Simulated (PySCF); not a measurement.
| atom | x (Å) | y (Å) | z (Å) |
| --- | --- | --- | --- |
| C | 2.3687 | -1.0629 | 0.3141 |
| Si | 0.8363 | -0.4267 | -0.5927 |
| O | -0.3944 | -1.0892 | 0.2678 |
| C | -1.7415 | -0.7566 | 0.1744 |
| C | -2.1099 | 0.6762 | 0.5693 |
| O | -3.1774 | 0.9215 | 1.0599 |
| O | -1.2337 | 1.6252 | 0.3171 |
| Si | 0.2405 | 1.7962 | -0.4366 |
| H | 3.2626 | -0.7892 | -0.2350 |
| H | 2.3499 | -2.1447 | 0.3984 |
| H | 2.4547 | -0.6545 | 1.3162 |
| H | 0.7852 | -0.9692 | -1.9684 |
| H | -2.1051 | -0.8938 | -0.8545 |
| H | -2.3055 | -1.4291 | 0.8279 |
| H | 0.8934 | 2.7093 | 0.4994 |
| H | -0.1315 | 2.4965 | -1.6689 |

Geometry: GFN2-xTB.

The calculation used PBE0/pcSseg-1, SCF density, gas phase, non-relativistic in PySCF.

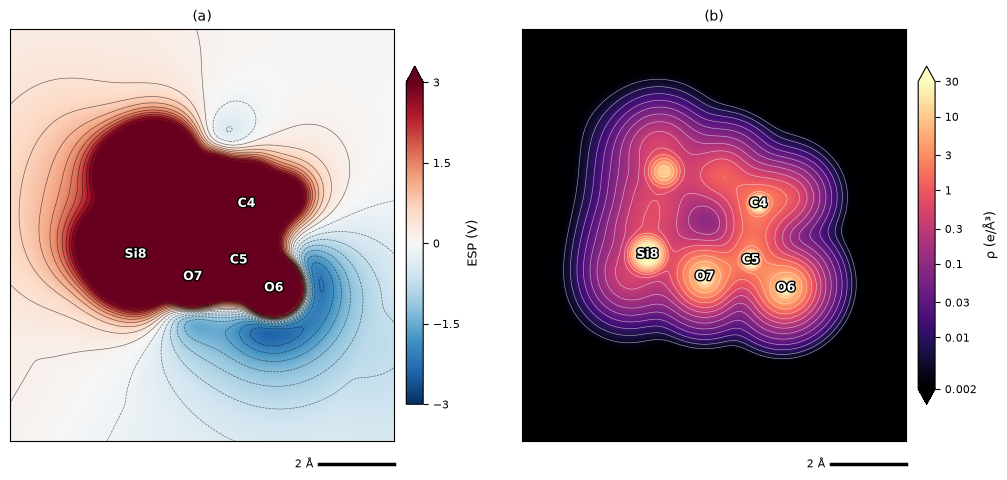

C$_{3}$H$_{8}$O$_{3}$Si$_{2}$. (a) electrostatic potential; (b) electron density on the plane of atoms C4, C5 and O7.

Describe what can be read from this map.

- The plane passes through C, O and Si nuclei.
- C–O (1.20 Å): ρ is about 3.4 e/Å³ halfway.
- C–C (1.53 Å): ρ at the midpoint is about 1.7 e/Å³.
- Si–O (1.66 Å): ρ at the midpoint is about 1 e/Å³.
- C–O (1.32 Å): ρ at the midpoint is about 2.5 e/Å³.
- Outside the dense part of the molecule the potential is most negative (−2.4 V) near O6.

The PBE0/pcSseg-1 NMR shielding run behind this (16 atoms in its input) needed 71 s of wall time on one thread of Arm Neoverse N1, with a peak memory of 0.84 GiB. The host was shared with other jobs, which can slow a run.
